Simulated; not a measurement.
Molecular dynamics of C₂H₅O (part 1 of 3)

System: C₂H₅O, multiplicity 2.
Method: UKS B3LYP-D4/def2-SVP.

It belongs to a series of runs on one base structure; here: dynamics from the highest image of the converged band. Figures and captions count atoms from 1; the log counts them from 0 in places.

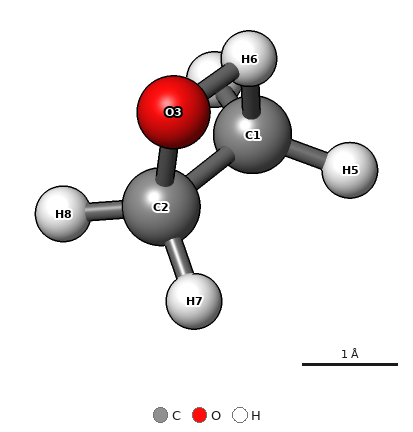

Figure 1. The input geometry (ball-and-stick view, seen at a tilt; atoms are numbered from 1 in the order of the input).

**Input file**
```yaml
crystal:
  periodic: [false, false, false]
  atoms:
    - { symbol: C, position_ang: [-0.498311, 0.475778, -0.395737] }
    - { symbol: C, position_ang: [0.268057, -0.675854, 0.194668] }
    - { symbol: O, position_ang: [1.098197, 0.237567, 0.928903] }
    - { symbol: H, position_ang: [-1.497399, 0.694921, -0.003371] }
    - { symbol: H, position_ang: [-0.299012, 0.757051, -1.43557] }
    - { symbol: H, position_ang: [0.401228, 1.134763, 0.385858] }
    - { symbol: H, position_ang: [0.841516, -1.281324, -0.528816] }
    - { symbol: H, position_ang: [-0.314276, -1.342902, 0.854067] }
magnetization:
  spin_polarized: true
  initial_magnetization: 1
basis:
  gaussian: { orbitals: def2-SVP }
hamiltonian:
  xc: b3lyp
  dispersion: d4
md:
  timestep: 0.5
  n_steps: 200
  ensemble: nve
  temperature: 100.0
  initial_velocities: maxwell_boltzmann
  seed: 9100
```

Command:
```bash
dft run input.yaml --threads 2 --pin off --max-ram 3072MiB --backend cpu --events-out ev --progress --plain --runs-dir out
```

**Output**
```
Engine: dft, x86_64-unknown-linux-gnu
Functional definition: B3LYP
  parameter a0 = 0.2
  parameter ax = 0.72
  parameter ac = 0.81
  exchange = (1 - a0 - ax)*slater_x + ax*b88_x + a0*exact_x
  correlation = (1 - ac)*vwn_rpa_c + ac*lyp_c
752 factors; integrals over basis functions are off by at most 3.3e-4 eV
mean field evaluation 1: about -4192.0231 eV, gradient 2.9e1 eV
mean field evaluation 2: about -4190.7351 eV, gradient 3.5e1 eV
mean field evaluation 4: about -4195.9975 eV, gradient 2.6e0 eV
mean field evaluation 8: about -4196.0453 eV, gradient 1.3e-1 eV
mean field evaluation 16: about -4196.0455 eV, gradient 5.1e-5 eV
mean field -4196.04549800 eV, -154.2018278699 hartree, gradient 5.1e-5 eV, S^2 0.757708; 0 other end points of the search recorded, 0 dependent functions left out
the calculation of the forces begins
reference -4196.04567706 eV, -154.2018344501 hartree; 13, 12 occupied and 54, 55 virtual orbitals, 752 factors
md step     0: t =     0.00 fs  T =   100.0 K  F+E_penalty+E_count = -4196.18506245 eV  E_kin = 0.077556 eV  conserved = -4196.10750645 eV  (29 SCF iters)
these checks for a lower state are left out or cut short: starts, cluster_reference, orbital_swaps, neighbouring_geometries, increment
752 factors; integrals over basis functions are off by at most 3.3e-4 eV
mean field -4196.04298636 eV, -154.2017355685 hartree, gradient 2.6e-5 eV, S^2 0.757731; 0 other end points of the search recorded, 0 dependent functions left out
the calculation of the forces begins
reference -4196.04316555 eV, -154.2017421536 hartree; 13, 12 occupied and 54, 55 virtual orbitals, 752 factors
md step     1: t =     0.50 fs  T =    96.9 K  F+E_penalty+E_count = -4196.18257760 eV  E_kin = 0.075125 eV  conserved = -4196.10745289 eV  (28 SCF iters)
[... from here on the SCF iterations and repeated set-up lines of each step are left out, up to the last step ...]
md step     2: t =     1.00 fs  T =    88.4 K  F+E_penalty+E_count = -4196.17590488 eV  E_kin = 0.068578 eV  conserved = -4196.10732664 eV  (28 SCF iters)
md step     3: t =     1.50 fs  T =    77.1 K  F+E_penalty+E_count = -4196.16699498 eV  E_kin = 0.059829 eV  conserved = -4196.10716626 eV  (29 SCF iters)
md step     4: t =     2.00 fs  T =    66.2 K  F+E_penalty+E_count = -4196.15834697 eV  E_kin = 0.051330 eV  conserved = -4196.10701656 eV  (30 SCF iters)
md step     5: t =     2.50 fs  T =    58.5 K  F+E_penalty+E_count = -4196.15230730 eV  E_kin = 0.045393 eV  conserved = -4196.10691403 eV  (29 SCF iters)
md step     6: t =     3.00 fs  T =    56.2 K  F+E_penalty+E_count = -4196.15049591 eV  E_kin = 0.043621 eV  conserved = -4196.10687523 eV  (29 SCF iters)
md step     7: t =     3.50 fs  T =    60.2 K  F+E_penalty+E_count = -4196.15354343 eV  E_kin = 0.046651 eV  conserved = -4196.10689195 eV  (29 SCF iters)
md step     8: t =     4.00 fs  T =    70.0 K  F+E_penalty+E_count = -4196.16121704 eV  E_kin = 0.054282 eV  conserved = -4196.10693501 eV  (29 SCF iters)
md step     9: t =     4.50 fs  T =    85.0 K  F+E_penalty+E_count = -4196.17287802 eV  E_kin = 0.065913 eV  conserved = -4196.10696512 eV  (30 SCF iters)
md step    10: t =     5.00 fs  T =   104.7 K  F+E_penalty+E_count = -4196.18810864 eV  E_kin = 0.081163 eV  conserved = -4196.10694612 eV  (30 SCF iters)
md step    11: t =     5.50 fs  T =   129.5 K  F+E_penalty+E_count = -4196.20730463 eV  E_kin = 0.100448 eV  conserved = -4196.10685698 eV  (30 SCF iters)
md step    12: t =     6.00 fs  T =   161.6 K  F+E_penalty+E_count = -4196.23204077 eV  E_kin = 0.125339 eV  conserved = -4196.10670162 eV  (30 SCF iters)
md step    13: t =     6.50 fs  T =   204.4 K  F+E_penalty+E_count = -4196.26504532 eV  E_kin = 0.158525 eV  conserved = -4196.10652073 eV  (30 SCF iters)
md step    14: t =     7.00 fs  T =   262.0 K  F+E_penalty+E_count = -4196.30958935 eV  E_kin = 0.203172 eV  conserved = -4196.10641695 eV  (29 SCF iters)
md step    15: t =     7.50 fs  T =   337.0 K  F+E_penalty+E_count = -4196.36797388 eV  E_kin = 0.261401 eV  conserved = -4196.10657241 eV  (29 SCF iters)
md step    16: t =     8.00 fs  T =   427.8 K  F+E_penalty+E_count = -4196.43896807 eV  E_kin = 0.331775 eV  conserved = -4196.10719302 eV  (29 SCF iters)
md step    17: t =     8.50 fs  T =   524.4 K  F+E_penalty+E_count = -4196.51504237 eV  E_kin = 0.406702 eV  conserved = -4196.10833995 eV  (31 SCF iters, 3 dispersion substeps)
md step    18: t =     9.00 fs  T =   608.9 K  F+E_penalty+E_count = -4196.58190859 eV  E_kin = 0.472262 eV  conserved = -4196.10964617 eV  (31 SCF iters, 3 dispersion substeps)
md step    19: t =     9.50 fs  T =   662.6 K  F+E_penalty+E_count = -4196.62409073 eV  E_kin = 0.513898 eV  conserved = -4196.11019273 eV  (28 SCF iters, 3 dispersion substeps)
md step    20: t =    10.00 fs  T =   681.8 K  F+E_penalty+E_count = -4196.63786751 eV  E_kin = 0.528805 eV  conserved = -4196.10906243 eV  (31 SCF iters, 3 dispersion substeps)
md step    21: t =    10.50 fs  T =   691.0 K  F+E_penalty+E_count = -4196.64267117 eV  E_kin = 0.535893 eV  conserved = -4196.10677832 eV  (31 SCF iters, 3 dispersion substeps)
md step    22: t =    11.00 fs  T =   729.9 K  F+E_penalty+E_count = -4196.67176517 eV  E_kin = 0.566065 eV  conserved = -4196.10569999 eV  (31 SCF iters, 3 dispersion substeps)
md step    23: t =    11.50 fs  T =   815.5 K  F+E_penalty+E_count = -4196.73974117 eV  E_kin = 0.632437 eV  conserved = -4196.10730431 eV  (30 SCF iters, 3 dispersion substeps)
md step    24: t =    12.00 fs  T =   919.8 K  F+E_penalty+E_count = -4196.82338560 eV  E_kin = 0.713390 eV  conserved = -4196.10999526 eV  (30 SCF iters, 3 dispersion substeps)
md step    25: t =    12.50 fs  T =   995.3 K  F+E_penalty+E_count = -4196.88333153 eV  E_kin = 0.771953 eV  conserved = -4196.11137810 eV  (31 SCF iters, 3 dispersion substeps)
md step    26: t =    13.00 fs  T =  1014.4 K  F+E_penalty+E_count = -4196.89765783 eV  E_kin = 0.786761 eV  conserved = -4196.11089718 eV  (31 SCF iters, 3 dispersion substeps)
md step    27: t =    13.50 fs  T =   982.8 K  F+E_penalty+E_count = -4196.87162890 eV  E_kin = 0.762205 eV  conserved = -4196.10942429 eV  (31 SCF iters, 3 dispersion substeps)
md step    28: t =    14.00 fs  T =   926.4 K  F+E_penalty+E_count = -4196.82640438 eV  E_kin = 0.718511 eV  conserved = -4196.10789336 eV  (32 SCF iters, 3 dispersion substeps)
md step    29: t =    14.50 fs  T =   874.8 K  F+E_penalty+E_count = -4196.78522566 eV  E_kin = 0.678458 eV  conserved = -4196.10676788 eV  (31 SCF iters, 3 dispersion substeps)
md step    30: t =    15.00 fs  T =   850.5 K  F+E_penalty+E_count = -4196.76579495 eV  E_kin = 0.659644 eV  conserved = -4196.10615062 eV  (32 SCF iters, 3 dispersion substeps)
md step    31: t =    15.50 fs  T =   866.6 K  F+E_penalty+E_count = -4196.77808064 eV  E_kin = 0.672070 eV  conserved = -4196.10601041 eV  (31 SCF iters, 3 dispersion substeps)
md step    32: t =    16.00 fs  T =   925.9 K  F+E_penalty+E_count = -4196.82441727 eV  E_kin = 0.718088 eV  conserved = -4196.10632953 eV  (32 SCF iters, 3 dispersion substeps)
md step    33: t =    16.50 fs  T =  1021.9 K  F+E_penalty+E_count = -4196.89967771 eV  E_kin = 0.792522 eV  conserved = -4196.10715574 eV  (31 SCF iters, 3 dispersion substeps)
md step    34: t =    17.00 fs  T =  1137.5 K  F+E_penalty+E_count = -4196.99073935 eV  E_kin = 0.882180 eV  conserved = -4196.10855926 eV  (31 SCF iters, 3 dispersion substeps)
md step    35: t =    17.50 fs  T =  1245.0 K  F+E_penalty+E_count = -4197.07601997 eV  E_kin = 0.965569 eV  conserved = -4196.11045048 eV  (31 SCF iters, 3 dispersion substeps)
md step    36: t =    18.00 fs  T =  1309.7 K  F+E_penalty+E_count = -4197.12798523 eV  E_kin = 1.015765 eV  conserved = -4196.11221997 eV  (31 SCF iters, 3 dispersion substeps)
md step    37: t =    18.50 fs  T =  1303.9 K  F+E_penalty+E_count = -4197.12373494 eV  E_kin = 1.011278 eV  conserved = -4196.11245725 eV  (31 SCF iters, 3 dispersion substeps)
md step    38: t =    19.00 fs  T =  1233.2 K  F+E_penalty+E_count = -4197.06615782 eV  E_kin = 0.956395 eV  conserved = -4196.10976311 eV  (28 SCF iters, 3 dispersion substeps)
md step    39: t =    19.50 fs  T =  1155.2 K  F+E_penalty+E_count = -4197.00123640 eV  E_kin = 0.895920 eV  conserved = -4196.10531610 eV  (27 SCF iters, 3 dispersion substeps)
md step    40: t =    20.00 fs  T =  1151.1 K  F+E_penalty+E_count = -4196.99633863 eV  E_kin = 0.892750 eV  conserved = -4196.10358819 eV  (27 SCF iters, 3 dispersion substeps)
md step    41: t =    20.50 fs  T =  1250.3 K  F+E_penalty+E_count = -4197.07647618 eV  E_kin = 0.969668 eV  conserved = -4196.10680837 eV  (27 SCF iters, 3 dispersion substeps)
md step    42: t =    21.00 fs  T =  1396.3 K  F+E_penalty+E_count = -4197.19429050 eV  E_kin = 1.082906 eV  conserved = -4196.11138401 eV  (27 SCF iters, 3 dispersion substeps)
md step    43: t =    21.50 fs  T =  1503.0 K  F+E_penalty+E_count = -4197.27899698 eV  E_kin = 1.165642 eV  conserved = -4196.11335492 eV  (27 SCF iters, 3 dispersion substeps)
md step    44: t =    22.00 fs  T =  1524.2 K  F+E_penalty+E_count = -4197.29457404 eV  E_kin = 1.182090 eV  conserved = -4196.11248446 eV  (27 SCF iters, 3 dispersion substeps)
md step    45: t =    22.50 fs  T =  1467.0 K  F+E_penalty+E_count = -4197.24813701 eV  E_kin = 1.137722 eV  conserved = -4196.11041528 eV  (27 SCF iters, 3 dispersion substeps)
md step    46: t =    23.00 fs  T =  1366.2 K  F+E_penalty+E_count = -4197.16799639 eV  E_kin = 1.059569 eV  conserved = -4196.10842763 eV  (28 SCF iters, 3 dispersion substeps)
md step    47: t =    23.50 fs  T =  1259.4 K  F+E_penalty+E_count = -4197.08378623 eV  E_kin = 0.976765 eV  conserved = -4196.10702125 eV  (28 SCF iters, 3 dispersion substeps)
md step    48: t =    24.00 fs  T =  1174.9 K  F+E_penalty+E_count = -4197.01744458 eV  E_kin = 0.911182 eV  conserved = -4196.10626226 eV  (27 SCF iters, 3 dispersion substeps)
md step    49: t =    24.50 fs  T =  1128.3 K  F+E_penalty+E_count = -4196.98115522 eV  E_kin = 0.875062 eV  conserved = -4196.10609284 eV  (27 SCF iters, 3 dispersion substeps)
md step    50: t =    25.00 fs  T =  1123.4 K  F+E_penalty+E_count = -4196.97771717 eV  E_kin = 0.871242 eV  conserved = -4196.10647483 eV  (28 SCF iters, 3 dispersion substeps)
md step    51: t =    25.50 fs  T =  1152.2 K  F+E_penalty+E_count = -4197.00101925 eV  E_kin = 0.893598 eV  conserved = -4196.10742161 eV  (27 SCF iters, 3 dispersion substeps)
md step    52: t =    26.00 fs  T =  1195.4 K  F+E_penalty+E_count = -4197.03607930 eV  E_kin = 0.927142 eV  conserved = -4196.10893687 eV  (27 SCF iters, 3 dispersion substeps)
md step    53: t =    26.50 fs  T =  1223.4 K  F+E_penalty+E_count = -4197.05965088 eV  E_kin = 0.948827 eV  conserved = -4196.11082340 eV  (28 SCF iters, 3 dispersion substeps)
md step    54: t =    27.00 fs  T =  1201.7 K  F+E_penalty+E_count = -4197.04434475 eV  E_kin = 0.931988 eV  conserved = -4196.11235666 eV  (28 SCF iters, 3 dispersion substeps)
md step    55: t =    27.50 fs  T =  1107.0 K  F+E_penalty+E_count = -4196.97069852 eV  E_kin = 0.858547 eV  conserved = -4196.11215175 eV  (28 SCF iters, 3 dispersion substeps)
md step    56: t =    28.00 fs  T =   952.0 K  F+E_penalty+E_count = -4196.84749653 eV  E_kin = 0.738340 eV  conserved = -4196.10915688 eV  (27 SCF iters, 3 dispersion substeps)
md step    57: t =    28.50 fs  T =   798.2 K  F+E_penalty+E_count = -4196.72398980 eV  E_kin = 0.619064 eV  conserved = -4196.10492548 eV  (27 SCF iters, 3 dispersion substeps)
md step    58: t =    29.00 fs  T =   722.5 K  F+E_penalty+E_count = -4196.66387486 eV  E_kin = 0.560363 eV  conserved = -4196.10351207 eV  (28 SCF iters, 3 dispersion substeps)
md step    59: t =    29.50 fs  T =   750.0 K  F+E_penalty+E_count = -4196.68799414 eV  E_kin = 0.581631 eV  conserved = -4196.10636272 eV  (29 SCF iters, 3 dispersion substeps)
md step    60: t =    30.00 fs  T =   830.9 K  F+E_penalty+E_count = -4196.75458690 eV  E_kin = 0.644432 eV  conserved = -4196.11015507 eV  (28 SCF iters, 3 dispersion substeps)
md step    61: t =    30.50 fs  T =   893.5 K  F+E_penalty+E_count = -4196.80465052 eV  E_kin = 0.692925 eV  conserved = -4196.11172521 eV  (27 SCF iters, 3 dispersion substeps)
md step    62: t =    31.00 fs  T =   899.9 K  F+E_penalty+E_count = -4196.80897577 eV  E_kin = 0.697956 eV  conserved = -4196.11101986 eV  (28 SCF iters, 3 dispersion substeps)
md step    63: t =    31.50 fs  T =   855.7 K  F+E_penalty+E_count = -4196.77307161 eV  E_kin = 0.663670 eV  conserved = -4196.10940186 eV  (28 SCF iters, 3 dispersion substeps)
md step    64: t =    32.00 fs  T =   787.8 K  F+E_penalty+E_count = -4196.71884252 eV  E_kin = 0.610967 eV  conserved = -4196.10787580 eV  (27 SCF iters, 3 dispersion substeps)
md step    65: t =    32.50 fs  T =   724.8 K  F+E_penalty+E_count = -4196.66892312 eV  E_kin = 0.562121 eV  conserved = -4196.10680214 eV  (27 SCF iters, 3 dispersion substeps)
md step    66: t =    33.00 fs  T =   688.3 K  F+E_penalty+E_count = -4196.64000793 eV  E_kin = 0.533797 eV  conserved = -4196.10621089 eV  (28 SCF iters, 3 dispersion substeps)
md step    67: t =    33.50 fs  T =   690.4 K  F+E_penalty+E_count = -4196.64151581 eV  E_kin = 0.535445 eV  conserved = -4196.10607082 eV  (28 SCF iters, 3 dispersion substeps)
md step    68: t =    34.00 fs  T =   734.0 K  F+E_penalty+E_count = -4196.67564458 eV  E_kin = 0.569242 eV  conserved = -4196.10640245 eV  (28 SCF iters, 3 dispersion substeps)
md step    69: t =    34.50 fs  T =   811.9 K  F+E_penalty+E_count = -4196.73698756 eV  E_kin = 0.629709 eV  conserved = -4196.10727850 eV  (28 SCF iters, 3 dispersion substeps)
md step    70: t =    35.00 fs  T =   906.4 K  F+E_penalty+E_count = -4196.81166481 eV  E_kin = 0.702932 eV  conserved = -4196.10873326 eV  (28 SCF iters, 3 dispersion substeps)
md step    71: t =    35.50 fs  T =   988.8 K  F+E_penalty+E_count = -4196.87741132 eV  E_kin = 0.766854 eV  conserved = -4196.11055767 eV  (28 SCF iters, 3 dispersion substeps)
md step    72: t =    36.00 fs  T =  1026.0 K  F+E_penalty+E_count = -4196.90772587 eV  E_kin = 0.795721 eV  conserved = -4196.11200510 eV  (28 SCF iters, 3 dispersion substeps)
md step    73: t =    36.50 fs  T =   995.7 K  F+E_penalty+E_count = -4196.88398973 eV  E_kin = 0.772235 eV  conserved = -4196.11175437 eV  (29 SCF iters, 3 dispersion substeps)
md step    74: t =    37.00 fs  T =   909.7 K  F+E_penalty+E_count = -4196.81449540 eV  E_kin = 0.705509 eV  conserved = -4196.10898667 eV  (32 SCF iters, 3 dispersion substeps)
md step    75: t =    37.50 fs  T =   822.6 K  F+E_penalty+E_count = -4196.74339170 eV  E_kin = 0.637978 eV  conserved = -4196.10541409 eV  (31 SCF iters, 3 dispersion substeps)
md step    76: t =    38.00 fs  T =   797.7 K  F+E_penalty+E_count = -4196.72337579 eV  E_kin = 0.618683 eV  conserved = -4196.10469282 eV  (31 SCF iters, 3 dispersion substeps)
md step    77: t =    38.50 fs  T =   847.4 K  F+E_penalty+E_count = -4196.76488277 eV  E_kin = 0.657231 eV  conserved = -4196.10765160 eV  (31 SCF iters, 3 dispersion substeps)
md step    78: t =    39.00 fs  T =   920.6 K  F+E_penalty+E_count = -4196.82501013 eV  E_kin = 0.713999 eV  conserved = -4196.11101100 eV  (31 SCF iters, 3 dispersion substeps)
md step    79: t =    39.50 fs  T =   954.4 K  F+E_penalty+E_count = -4196.85227853 eV  E_kin = 0.740218 eV  conserved = -4196.11206069 eV  (31 SCF iters, 3 dispersion substeps)
md step    80: t =    40.00 fs  T =   923.1 K  F+E_penalty+E_count = -4196.82686921 eV  E_kin = 0.715899 eV  conserved = -4196.11096973 eV  (28 SCF iters, 3 dispersion substeps)
md step    81: t =    40.50 fs  T =   841.3 K  F+E_penalty+E_count = -4196.76156072 eV  E_kin = 0.652455 eV  conserved = -4196.10910530 eV  (30 SCF iters, 3 dispersion substeps)
md step    82: t =    41.00 fs  T =   742.0 K  F+E_penalty+E_count = -4196.68291643 eV  E_kin = 0.575456 eV  conserved = -4196.10746042 eV  (31 SCF iters, 3 dispersion substeps)
md step    83: t =    41.50 fs  T =   656.8 K  F+E_penalty+E_count = -4196.61581182 eV  E_kin = 0.509406 eV  conserved = -4196.10640567 eV  (31 SCF iters, 3 dispersion substeps)
md step    84: t =    42.00 fs  T =   607.1 K  F+E_penalty+E_count = -4196.57677861 eV  E_kin = 0.470820 eV  conserved = -4196.10595855 eV  (31 SCF iters, 3 dispersion substeps)
md step    85: t =    42.50 fs  T =   602.1 K  F+E_penalty+E_count = -4196.57298950 eV  E_kin = 0.466957 eV  conserved = -4196.10603241 eV  (31 SCF iters, 3 dispersion substeps)
md step    86: t =    43.00 fs  T =   640.4 K  F+E_penalty+E_count = -4196.60322708 eV  E_kin = 0.496656 eV  conserved = -4196.10657102 eV  (31 SCF iters, 3 dispersion substeps)
md step    87: t =    43.50 fs  T =   710.6 K  F+E_penalty+E_count = -4196.65872163 eV  E_kin = 0.551135 eV  conserved = -4196.10758614 eV  (31 SCF iters, 3 dispersion substeps)
md step    88: t =    44.00 fs  T =   791.9 K  F+E_penalty+E_count = -4196.72328820 eV  E_kin = 0.614202 eV  conserved = -4196.10908585 eV  (31 SCF iters, 3 dispersion substeps)
```

The B3LYP-D4/def2-SVP dynamics run behind this (8 atoms in its input) took 3.2 min (wall time) on 2 threads of Intel Xeon Platinum 8488C (Sapphire Rapids), with a peak memory of 0.16 GiB. The host was shared, and the program was a development build.
